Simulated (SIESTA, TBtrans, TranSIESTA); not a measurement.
# Transport through 5 layers of graphene between Ni(111) leads, 3.2 Å off each face, part 2 of 4

How much does the conductance of 5 layers of graphene between Ni(111) leads, 3.2 Å off each face change when one lead's moments are turned? The current runs along the third cell vector; the first and last atoms are layers of the leads.

SIESTA 5.4.2, TranSIESTA 5.4.2 and TBtrans 5.4.2; PBE, numerical atomic orbitals (DZP), PseudoDojo norm-conserving files converted to PSML; Green functions with half-infinite leads (the session's first sound run).

So far. Step 2 (The electrode): SIESTA lists orbital radii in bohr. The longest on the lead's atoms, 6.17 bohr, is 3.26 Å, so two such orbitals overlap up to 6.53 Å; the nearest atoms of layers two apart are 14.30 Å apart. The projectors of the pseudopotentials let the Hamiltonian reach a little farther than the overlap.

### Step 3. Self-consistent junction, 0 V, case parallel

This step: PBE, numerical atomic orbitals (DZP), PseudoDojo norm-conserving files converted to PSML; open system by non-equilibrium Green functions (TranSIESTA 5.4.2).

Now the junction itself. A periodic cycle gives a start, then the density is found from Green functions with open boundaries, summed on a complex contour that starts below the deepest valence shell.

Input file DEV.fdf:

```
SystemLabel DEV
NumberOfAtoms 29
NumberOfSpecies 2
%block ChemicalSpeciesLabel
  1 28 Ni
  2 6 C
%endblock ChemicalSpeciesLabel
LatticeConstant 1.0 Ang
%block LatticeVectors
  2.489016 0.000000 0.000000
  1.244508 2.155551 0.000000
  0.000000 0.000000 56.300913
%endblock LatticeVectors
AtomicCoordinatesFormat Ang
%block AtomicCoordinatesAndAtomicSpecies
  0.000000 0.000000 1.016136 1
  1.244508 0.718517 3.048409 1
  2.489016 1.437034 5.080682 1
  0.000000 0.000000 7.112955 1
  1.244508 0.718517 9.145228 1
  2.489016 1.437034 11.177501 1
  0.000000 0.000000 13.209774 1
  1.244508 0.718517 15.242047 1
  2.489016 1.437034 17.274320 1
  2.489016 1.437034 20.474320 2
  0.000000 0.000000 20.474320 2
  1.244508 0.718517 23.804320 2
  2.489016 1.437034 23.804320 2
  2.489016 1.437034 27.134320 2
  0.000000 0.000000 27.134320 2
  1.244508 0.718517 30.464320 2
  2.489016 1.437034 30.464320 2
  2.489016 1.437034 33.794320 2
  0.000000 0.000000 33.794320 2
  2.489016 1.437034 36.994320 1
  0.000000 0.000000 39.026593 1
  1.244508 0.718517 41.058866 1
  2.489016 1.437034 43.091139 1
  0.000000 0.000000 45.123412 1
  1.244508 0.718517 47.155685 1
  2.489016 1.437034 49.187958 1
  0.000000 0.000000 51.220231 1
  1.244508 0.718517 53.252504 1
  2.489016 1.437034 55.284777 1
%endblock AtomicCoordinatesAndAtomicSpecies
%block DM.InitSpin
  1 0.70
  2 0.70
  3 0.70
  4 0.70
  5 0.70
  6 0.70
  7 0.70
  8 0.70
  9 0.70
  20 0.70
  21 0.70
  22 0.70
  23 0.70
  24 0.70
  25 0.70
  26 0.70
  27 0.70
  28 0.70
  29 0.70
%endblock DM.InitSpin
XC.Functional GGA
XC.Authors PBE
PAO.BasisSize DZP
PAO.EnergyShift 0.01 Ry
PAO.SplitNorm 0.15
Mesh.Cutoff 300 Ry
ElectronicTemperature 300 K
Spin polarized
MaxSCFIterations 200
SCF.MustConverge true
SCF.DM.Tolerance 0.002
SCF.H.Tolerance 0.03 eV
TS.SCF.DM.Tolerance 0.0001
TS.SCF.H.Tolerance 2.205e-04 Ry
SCF.Mixer.Method Pulay
SCF.Mixer.Weight 0.05
SCF.Mixer.History 10
WriteMullikenPop 1
%block kgrid.MonkhorstPack
  10 0 0 0.0
  0 10 0 0.0
  0 0 2 0.0
%endblock kgrid.MonkhorstPack
%block TS.Elecs
  Left
  Right
%endblock TS.Elecs
%block TS.Elec.Left
  HS ELEC.TSHS
  DM-init bulk
  chemical-potential Left
  semi-inf-direction -A3
  electrode-position 1
  bulk true
  Eta 0.0001 eV
  Out-of-core false
  tbt.Out-of-core false
%endblock TS.Elec.Left
%block TS.Elec.Right
  HS ELEC.TSHS
  DM-init bulk
  chemical-potential Right
  semi-inf-direction +A3
  electrode-position end -1
  bulk true
  Eta 0.0001 eV
  Out-of-core false
  tbt.Out-of-core false
%endblock TS.Elec.Right
%block TS.ChemPots
  Left
  Right
%endblock TS.ChemPots
%block TS.ChemPot.Left
  mu V/2
  contour.eq
    begin
      C-Left
      T-Left
    end
%endblock TS.ChemPot.Left
%block TS.Contour.C-Left
  part circle
  from -130.0 eV + V/2 to -10 kT + V/2
  points 40
  method g-legendre
%endblock TS.Contour.C-Left
%block TS.Contour.T-Left
  part tail
  from prev to inf
  points 10
  method g-fermi
%endblock TS.Contour.T-Left
%block TS.ChemPot.Right
  mu -V/2
  contour.eq
    begin
      C-Right
      T-Right
    end
%endblock TS.ChemPot.Right
%block TS.Contour.C-Right
  part circle
  from -130.0 eV - V/2 to -10 kT - V/2
  points 40
  method g-legendre
%endblock TS.Contour.C-Right
%block TS.Contour.T-Right
  part tail
  from prev to inf
  points 10
  method g-fermi
%endblock TS.Contour.T-Right
TS.Elecs.Neglect.Principal true
TS.Contours.Eq.Pole 2.5 eV
%block TS.Contours.nEq
  neq
%endblock TS.Contours.nEq
%block TS.Contour.nEq.neq
  part line
  from -|V|/2 - 5 kT to |V|/2 + 5 kT
  delta 0.02 eV
  method mid-rule
%endblock TS.Contour.nEq.neq
Diag.ParallelOverK true
SaveElectrostaticPotential true
DM.UseSaveDM true
SolutionMethod transiesta
TS.Voltage 0 eV
TS.SCF.dQ.Converge false
TS.Contours.nEq.Eta 0.005 eV
```

On the command line:

```bash
OMP_NUM_THREADS=1 mpirun -n 8 siesta DEV.fdf > parallel.scf0.out
```

Output:

```text
[set-up: chosen lines alone; mixer, timer, moment and ruler lines and repeats of a warning are left out throughout]
                           *  WELCOME TO SIESTA  *
reinit: Reading from file DEV.fdf
reinit: System Label: DEV
Semicore shell(s) with  8 electrons included in the valence for Ni
# WARNING: This information might be incomplete!
siesta: System type = bulk
initatomlists: Number of atoms, orbitals, and projectors:     29   491   422
redata: Spin configuration                          = collinear
redata: Mesh Cutoff                                 =   300.0000 Ry
redata: Max. number of SCF Iter                     =      200
Total number of electrons:   382.000000
siesta: k-grid: Number of k-points = 116
Electrode: Left has very few k-points in the semi-infinite direction, at least 20 is recommended.
ts: Voltage                                         =    0.0000 Volts
ts: Electronic temperature                          =  300.000000 K
ts: Solution method                                 =    BTD
ts:           >> Electrodes <<
ts: >> Left
ts:   Semi-infinite direction for electrode         = negative wrt. E3
ts:   Chemical shift                                =    0.000000 eV
ts:   Electronic temperature                        =  300.000000 K
ts:   Bulk H, S in electrode region                 =    T
ts: >> Right
ts:   Semi-infinite direction for electrode         = positive wrt. E3
ts:   Chemical shift                                =    0.000000 eV
ts:   Electronic temperature                        =  300.000000 K
ts:   Bulk H, S in electrode region                 =    T
ts:            >> Residual contour <<
ts:    Number of poles                              =   16
ts:          >> Equilibrium contour <<
 Left principal cell is perfect!
 Right principal cell is perfect!
Attempting to read DM, EDM from TSDE file... Failed...
Attempting to read DM from file... Failed...
transiesta: Initialization run using siesta
InitMesh: MESH = 24 x 24 x 600 = 345600
InitMesh: Mesh cutoff (required, used) =   300.000   313.887 Ry
[...]
iscf     Eharris(eV)        E_KS(eV)     FreeEng(eV)     dDmax    Ef(eV) dHmax(eV)
   scf:    1   -79479.852688   -85400.043739   -85400.109610  0.909680 -1.198293**********
   scf:    2  1672903.245340   474682.775896   474682.759935 24.069350 26.643857**********
   scf:    3   -85637.239277   -73391.772705   -73391.813368 24.197471 -2.940370**********
   scf:    4   -75631.406066   -85477.282458   -85477.343252  0.636913 -0.386662518.620529
   scf:    5   -76054.353644   -85197.433026   -85197.510291  0.548702 -0.946966**********
   scf:    6   -85359.554328   -85511.322469   -85511.394927  0.103542 -1.005395**********
   scf:    7   -87572.776440   -88228.988733   -88229.056617  0.387922 -1.623389108.562051
   scf:    8   -85874.949068   -87383.542000   -87383.609665  0.239362 -2.041869643.440191
   scf:    9   -87180.328932   -87358.073777   -87358.135294  0.089257 -2.222353650.846751
   scf:   10   -87548.475407   -88195.299971   -88195.362687  0.243109 -2.186295268.748179
   scf:   11   -88317.811264   -88275.804098   -88275.869544  0.083784 -2.370501196.890541
   scf:   12   -88059.743911   -88181.970979   -88182.035165  0.061541 -2.272297307.580472
[... 139 further cycles ...]
ts-scf:   35  -105528.987462  -105528.998729  -105528.998729  0.001602 -4.290388  0.022508
ts-q:         D        E1        C1        E2        C2         dQ    Qup-Qdn
ts-q:   165.896   107.898     0.104   107.898     0.102  0.209E-03  0.134E+02
ts-scf:   36  -105529.007866  -105529.003276  -105529.003276  0.000422 -4.290388  0.013364
ts-q:   165.896   107.898     0.104   107.898     0.102  0.513E-03  0.134E+02
ts-scf:   37  -105529.012692  -105529.007914  -105529.007914  0.000129 -4.290388  0.027204
ts-q:   165.896   107.898     0.104   107.898     0.102  0.145E-03  0.134E+02
ts-scf:   38  -105528.956651  -105528.982369  -105528.982369  0.000433 -4.290388  0.011327
ts-q:   165.896   107.898     0.104   107.898     0.102 -0.341E-03  0.134E+02
ts-scf:   39  -105528.958954  -105528.970778  -105528.970778  0.000146 -4.290388  0.023412
ts-q:   165.896   107.898     0.104   107.898     0.102  0.558E-04  0.134E+02
ts-scf:   40  -105528.983143  -105528.976869  -105528.976869  0.000082 -4.290388  0.007414
ts-q:   165.896   107.898     0.104   107.898     0.102  0.883E-04  0.134E+02
ts-scf:   41  -105528.978834  -105528.977844  -105528.977844  0.000040 -4.290388  0.004866
ts-q:   165.896   107.898     0.104   107.898     0.102 -0.208E-03  0.134E+02
ts-scf:   42  -105528.969001  -105528.973493  -105528.973493  0.000225 -4.290388  0.015133
ts-q:   165.896   107.898     0.104   107.898     0.102  0.877E-04  0.134E+02
ts-scf:   43  -105528.985036  -105528.979196  -105528.979196  0.000170 -4.290388  0.002832
ts-q:   165.896   107.898     0.104   107.898     0.102  0.701E-04  0.134E+02
ts-scf:   44  -105528.979289  -105528.979246  -105528.979246  0.000171 -4.290388  0.003474
ts-q:   165.896   107.898     0.104   107.898     0.102  0.663E-04  0.134E+02
ts-scf:   45  -105528.979602  -105528.979425  -105528.979425  0.000137 -4.290388  0.003265
ts-q:   165.896   107.898     0.104   107.898     0.102  0.661E-04  0.134E+02
ts-scf:   46  -105528.979970  -105528.979698  -105528.979698  0.000016 -4.290388  0.002524
SCF Convergence by DM+H criterion
max |DM_out - DM_in|         :     0.0000162384
max |H_out - H_in|      (eV) :     0.0025239129
     Q(TS) - Q(dev)          :     0.0000660870
SCF cycle converged after 46 iterations
[...]
siesta: E_KS(eV) =           -88360.9556
[...]
Max    0.240309    constrained
[...]
Max    0.240309    constrained
[...]
transiesta: Charge distribution, target =    382.00000
Total charge                  [Q]  :    197.67520    184.32487    382.00007
Device                        [D]  :     85.44304     80.45308
Left                          [E1] :    56.03002     51.86796
Left                 / device [C1] :     0.05815      0.04602
Right                         [E2] :    56.03002     51.86796
Right                / device [C2] :     0.05641      0.04539
Other                         [O]  :      0.05757      0.04445
Excess charge                [dQ]  :  6.60870E-05
[...]
siesta: Final energy (eV):
siesta:  Band Struct. =  -13632.789174
siesta:       Kinetic =   42088.225116
siesta:       Hartree =  522434.289101
siesta:         Edftu =       0.000000
siesta:       Eso     =       0.000000
siesta:    Ext. field =       0.000000
siesta:         Exch. =  -11042.360090
siesta:         Corr. =    -622.275164
siesta:     Bulk bias =       0.000000
siesta:   Exch.-corr. =  -11664.635254
siesta:  Ion-electron =-1088469.921758
siesta:       Ion-ion =  447251.087164
siesta:       Ekinion =       0.000000
siesta: D3 dispersion =       0.000000
siesta:         Total =  -88360.955630
ts:         E-dN  =       0.000000
ts:     Band Stru =   -5354.452669
ts:       Kinetic =   16214.427892
ts:      Ion-elec =-1079764.148601
ts:         Total = -105528.979698
siesta:         Fermi =      -4.290388
siesta: Atomic forces (eV/Ang):
siesta:      1   -0.000000   -0.000000    0.007057
siesta:      2   -0.000000   -0.000000   -0.001028
siesta:      3    0.000000    0.000000   -0.009232
siesta:      4   -0.000000   -0.000000    0.003656
siesta:      5    0.000002    0.000001    0.004207
siesta:      6    0.000016    0.000010    0.183158
siesta:      7   -0.000005   -0.000003   -0.011059
siesta:      8   -0.000024   -0.000014    0.158881
siesta:      9   -0.000076   -0.000044   -0.229468
siesta:     10   -0.000280   -0.000160   -0.042165
siesta:     11    0.000288    0.000165   -0.128855
siesta:     12   -0.000284   -0.000164   -0.007920
siesta:     13    0.000283    0.000164    0.000550
siesta:     14   -0.000284   -0.000163   -0.000631
siesta:     15    0.000284    0.000163    0.000434
siesta:     16   -0.000284   -0.000164    0.006770
siesta:     17    0.000284    0.000164    0.002401
siesta:     18   -0.000285   -0.000163    0.050001
siesta:     19    0.000298    0.000171    0.113736
siesta:     20    0.000049    0.000028    0.240309
siesta:     21    0.000024    0.000014   -0.164211
siesta:     22    0.000006    0.000004   -0.041695
siesta:     23   -0.000030   -0.000017   -0.015585
siesta:     24    0.000018    0.000010   -0.115419
siesta:     25   -0.000002   -0.000001   -0.002303
siesta:     26    0.000000    0.000000   -0.003440
siesta:     27   -0.000000   -0.000000    0.009357
siesta:     28    0.000000   -0.000000    0.001153
siesta:     29    0.000000    0.000000   -0.006932
siesta: ----------------------------------------
siesta:    Tot    0.000000    0.000000    0.001728
[...]
WARNING: BASIS_ENTHALPY and BASIS_HARRIS_ENTHALPY files are deprecated. They will be removed in future releases.
[...]
Mulliken Atomic Populations:
Atom #   charge [q] valence [e]      Sz [e]  Species
     1     0.000006   17.999994    0.695874  Ni
     2    -0.000012   18.000012    0.695840  Ni
     3     0.000006   17.999994    0.695874  Ni
     4     0.000006   17.999994    0.695874  Ni
     5    -0.000008   18.000008    0.695784  Ni
     6    -0.001070   18.001070    0.695432  Ni
     7    -0.001943   18.001943    0.698488  Ni
     8    -0.061931   18.061931    0.731788  Ni
     9     0.031648   17.968352    0.724709  Ni
    10     0.009469    3.990531   -0.003721  C
    11     0.023721    3.976279    0.002015  C
    12     0.006091    3.993909   -0.000108  C
    13    -0.006140    4.006140    0.000011  C
    14    -0.005928    4.005928   -0.000006  C
    15     0.005927    3.994073   -0.000004  C
    16     0.006016    3.993984   -0.000088  C
    17    -0.006073    4.006073    0.000010  C
    18     0.009806    3.990194   -0.003380  C
    19     0.024380    3.975620    0.002373  C
    20     0.024077   17.975923    0.725088  Ni
    21    -0.055524   18.055524    0.731639  Ni
    22    -0.001818   18.001818    0.699606  Ni
    23    -0.000884   18.000884    0.693111  Ni
    24     0.000086   17.999914    0.694786  Ni
    25     0.000020   17.999980    0.695876  Ni
    26     0.000006   17.999994    0.695874  Ni
    27     0.000006   17.999994    0.695874  Ni
    28    -0.000012   18.000012    0.695840  Ni
    29     0.000006   17.999994    0.695874  Ni
-------------------------------------------
 Total    -0.000066               13.350334
[...]
Job completed
Job completed
```

The job ended after 60 min (8 MPI ranks of Arm Neoverse V2, shared host; peak memory 2 GiB).

Numbers from this step:

* orbitals: 491
* excess charge of the open region: 6.61e-5 e

Mulliken moment by element, in μB:

```
element  atoms   mean  spread (r.m.s.)   least  largest
     Ni     19  0.703            0.014   0.693    0.732
      C     10  0.000            0.002  -0.004    0.002
```

The atoms farthest from the mean of their element:

```
atom        x, y, z (Å)  Mulliken moment (μB)
 Ni8  1.24, 0.72, 15.24                 0.732
Ni21  0.00, 0.00, 39.03                 0.732
Ni20  2.49, 1.44, 36.99                 0.726
 Ni9  2.49, 1.44, 17.27                 0.725
Ni23  2.49, 1.44, 43.09                 0.693
Ni24  0.00, 0.00, 45.12                 0.694
 Ni6  2.49, 1.44, 11.18                 0.695
 Ni1   0.00, 0.00, 1.02                 0.696
```

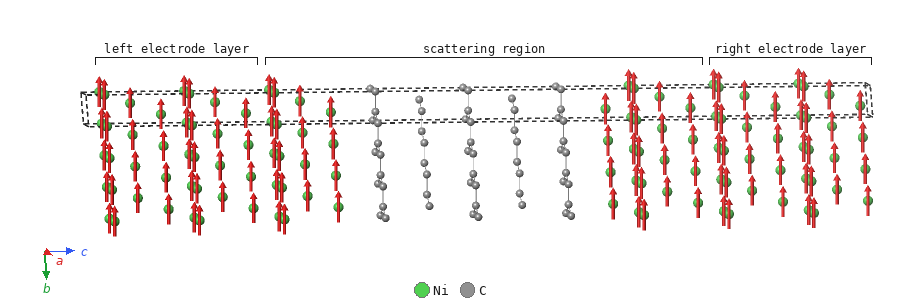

Mulliken moment as arrows, the longest 0.732 μB. Up and down stand for the sign. Arrows give size and sign along the axis of quantisation, drawn up and down the page. Bonds to atoms that aren't drawn are left out. 1×4×1 cells are drawn. Some periodic images of atoms are drawn too.

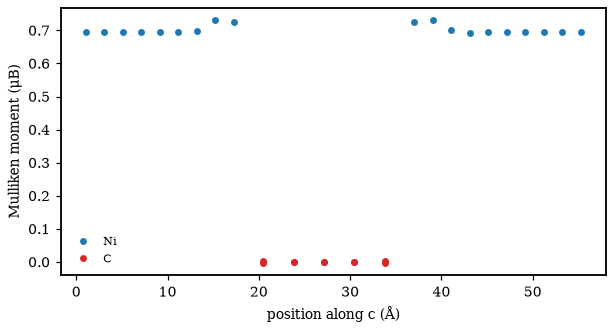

Mulliken moment along the cell.

The potential energy less E_F, planar mean oscillates, so the rows of the table below give means over windows of 2.06 Å about each position, cut where the curve ends. Its first 14 maxima inside the range that stand out by 2 % of the span (Å: eV): 2.1: -0.603, 4.1: -0.682, 6.0: -0.792, 8.1: -0.665, 10.1: -0.593, 12.2: -0.573, 14.3: -0.641, 16.3: -0.713, 19.0: 3.49, 22.1: 3.45, 25.5: 3.44, 28.8: 3.44, 32.2: 3.42, 35.4: 3.48. Its first 14 minima: 0.9: -27.6, 3.0: -28.1, 5.1: -28.4, 7.1: -28.4, 9.2: -28.1, 11.3: -27.5, 13.1: -27.7, 15.2: -28.2, 17.3: -28.4, 20.5: -26.4, 23.8: -26.4, 27.2: -25.8, 30.5: -26.4, 33.9: -25.8.

Electrostatic, planar mean. Table of potential energy less E_F, planar mean by z; means over each step:

```
z (Å)  potential energy less E_F, planar mean (eV)
 1.03                                        -11.4
 3.09                                        -11.4
 5.15                                        -11.4
 7.21                                        -11.4
 9.27                                        -11.4
11.33                                        -11.4
13.39                                        -11.4
15.45                                        -11.5
17.51                                        -10.7
19.57                                        -5.36
21.63                                        -2.01
23.69                                        -10.4
25.75                                        0.366
27.81                                        -7.98
29.87                                        -8.68
31.93                                        0.940
33.99                                        -10.3
36.05                                        -5.21
38.11                                        -11.8
40.17                                        -11.8
42.23                                        -11.7
44.29                                        -11.7
46.35                                        -11.7
48.41                                        -11.7
50.47                                        -11.7
52.53                                        -11.6
54.59                                        -11.6
```

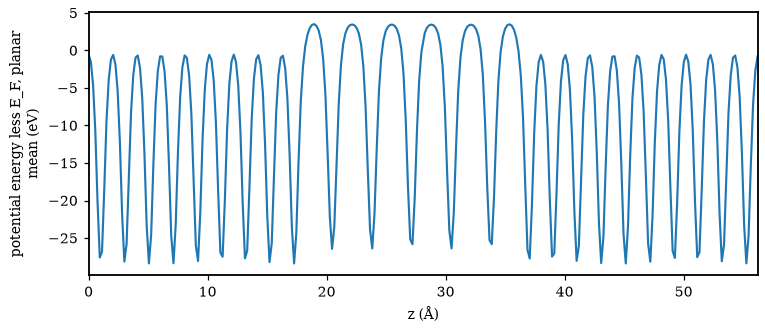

Potential energy less E_F, planar mean, plotted against z.

The open region is not held to a fixed charge; it ends 6.6e-5 electron over neutrality, which is small.

(Part 2 of 4 ends here.)

[Logs are printed without paths, hosts, clocks, repeated set-up lines and the standing remarks that a program may print on its own settings, such as how far it seeks lower states.]

[Hosts, paths, dates, database ids (printed as entryN), source tags and the programs' standing remarks are cut or masked in the printed files.]

[The hand estimate by Mott's formula is printed only where it lies within 25 % of the full integral.]
